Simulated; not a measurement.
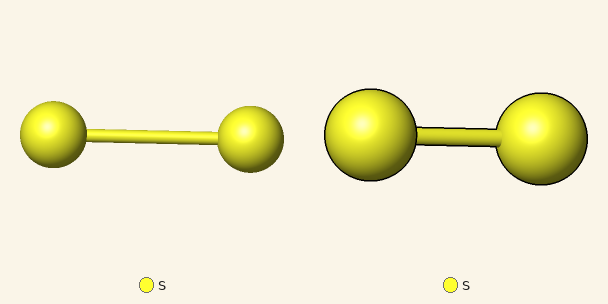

Both panels show the same species.

Charge 0, triplet. The computed structure is the end point of a PBE-D4/def2-SVP optimisation. No frequency run is at hand to confirm it as a minimum.

Identify the structure.

Formula S2. This geometry has D∞h symmetry. It is an open-shell species.

Time and hardware: the run behind this (2 atoms in its input) took 0.85 s of wall time on 2 threads of AMD EPYC 7R13. The host was shared, so the time is rough. The program was a development build.
